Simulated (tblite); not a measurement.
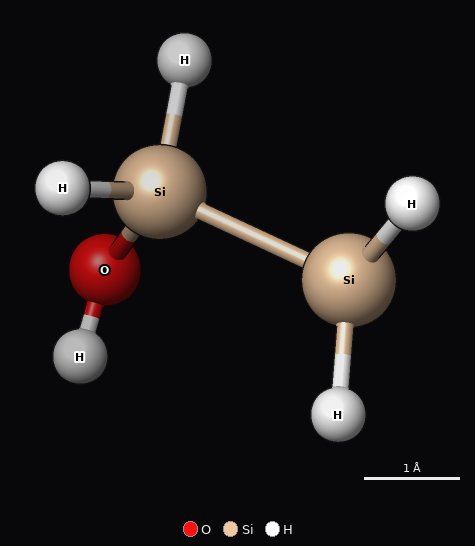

**Figure 1.** The structure as given in the input (ball-and-stick view, seen at a tilt). Bond lengths as drawn: H–O 0.96 Å, H–Si 1.48 to 1.49 Å, O–Si 1.65 Å and Si–Si 2.34 Å.

**Energy and gradient calculation of Si$_{2}$H$_{5}$O**

The run: energy and gradient calculation of Si$_{2}$H$_{5}$O, multiplicity 2. Method and program: GFN1-xTB, U-SCC (tblite 0.8.0).

The geometry comes from this level: PBE0-D4/def2-TZVP.

### Log
```
------------------------------------------------------------
  cycle        total energy    energy error   density error
------------------------------------------------------------
      1     -11.00840796957  -1.1077635E+01   3.4475241E-01
      2     -11.09362566757  -8.5217698E-02   1.8024431E-01
      3     -11.09581871108  -2.1930435E-03   5.2746338E-02
      4     -11.09629293850  -4.7422742E-04   8.3069777E-03
      5     -11.09634565000  -5.2711492E-05   3.7161008E-03
      6     -11.09635332183  -7.6718305E-06   1.9042825E-03
      7     -11.09635791793  -4.5961019E-06   1.0560130E-03
      8     -11.09636219550  -4.2775746E-06   1.2496138E-04
      9     -11.09636220080  -5.3006026E-09   4.8000507E-05
     10     -11.09636220501  -4.2061910E-09   9.3768927E-06
     11     -11.09636220531  -2.9685410E-10   3.1108859E-06
     12     -11.09636220531  -1.6129320E-12   9.5402128E-07
------------------------------------------------------------

 total:                                   0.009 sec
total energy: -29133.49453149 kJ/mol
HOMO -9.0785 eV
LUMO -6.9044 eV, gap 2.1740 eV
|mu|: 1.9989 D, components -1.8912 0.2463 0.5984
atom     charge      dE/dx        dE/dy        dE/dz   (Eh/bohr)
O 1     -0.5043   -0.0083579   -0.0106141   -0.0199537
Si2      0.3145   -0.0073453    0.0003878   -0.0015697
Si3      0.0744    0.0009683    0.0010622    0.0079053
H 4      0.3745    0.0048885    0.0047985    0.0111768
H 5     -0.0532    0.0092579   -0.0017143   -0.0031401
H 6     -0.0710    0.0003697    0.0073443    0.0083697
H 7     -0.0660    0.0083914    0.0001171   -0.0023463
H 8     -0.0689   -0.0081726   -0.0013816   -0.0004420
gradient norm 0.035229 Eh/bohr
```

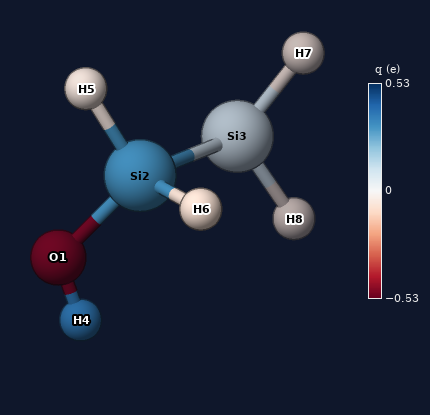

**Figure 2.** Mulliken charges, as the colour of each atom (ball-and-stick view, seen at a tilt; atoms are numbered from 1 in the order of the input). By element: O −0.50, Si +0.07 to +0.31 and H −0.07 to +0.37 e.

This output came from the following input.

### The input (run.py)
```python
# GFN1-xTB energy and gradient
import json
import numpy as np
from tblite.interface import Calculator
from tblite.interface import symbols_to_numbers

symbols = list(map(str, np.loadtxt("geom.xyz", skiprows=2, usecols=0, dtype=str, ndmin=1)))
numbers = np.array(symbols_to_numbers(symbols))
positions = np.loadtxt("geom.xyz", skiprows=2, usecols=(1, 2, 3), ndmin=2) / 0.529177210903

calculator = Calculator("GFN1-xTB", numbers, positions, charge=0, uhf=1)
calculator.set("accuracy", 0.1)
calculator.add("spin-polarization", 1.0)
result = calculator.singlepoint()

print(f"total energy: {result.get('energy') * 2625.4996:.8f} kJ/mol")
eps = np.atleast_2d(result.get("orbital-energies")) * 27.211386
occ = np.atleast_2d(result.get("orbital-occupations"))
filled = occ.sum(axis=0) if eps.shape[0] == 1 else occ[0]
homo = np.nonzero(filled > 0.5)[0].max()
print(f"HOMO {eps[0, homo]:.4f} eV")
if homo + 1 < eps.shape[1]:
    print(f"LUMO {eps[0, homo + 1]:.4f} eV, gap {eps[0, homo + 1] - eps[0, homo]:.4f} eV")
mu = result.get("dipole") * 2.541746
print(f"|mu|: {np.linalg.norm(mu):.4f} D, components " + " ".join(f"{c:.4f}" for c in mu))
q = result.get("charges")
g = result.get("gradient")
print("atom     charge      dE/dx        dE/dy        dE/dz   (Eh/bohr)")
for i, s in enumerate(symbols):
    print(f"{s:<2}{i + 1:<3} {q[i]:9.4f} {g[i, 0]:12.7f} {g[i, 1]:12.7f} {g[i, 2]:12.7f}")
print(f"gradient norm {np.linalg.norm(g):.6f} Eh/bohr")
out = {k: np.asarray(result.get(k)).tolist() for k in ("energy", "gradient", "charges", "dipole", "orbital-energies", "orbital-occupations")}
out.update(symbols=symbols, positions=(positions * 0.529177210903).tolist())
json.dump(out, open("results.json", "w"))
```

### File geom.xyz
```
8
start geometry
O     -1.163500    -0.090700    -1.552200
Si     0.158800     0.412900    -0.700400
Si     0.537500    -0.917400     1.183100
H     -2.016900    -0.043900    -1.119900
H      1.313200     0.288100    -1.622700
H      0.014600     1.845600    -0.303300
H      1.822400    -0.633100     1.882000
H     -0.574000    -0.918600     2.177600
```

Launched with:
```bash
python run.py
```

### Summary

| quantity | value |
| --- | --- |
| outcome | converged |
| total energy | −11.096362 hartree |
| basis functions | 32 |
| largest force | 1.239 eV/Å |
| dipole moment | 2.00 D |
| hardware | 1 thread of Intel Xeon @ 2.70GHz, 189 GiB of memory available, shared host |
| peak memory | 0.068 GiB |

Timing: the tblite run behind this (8 atoms in its input) needed 0.27 s of wall time on one thread of Intel Xeon at 2.7 GHz. The machine was shared with other jobs, which can slow a run.
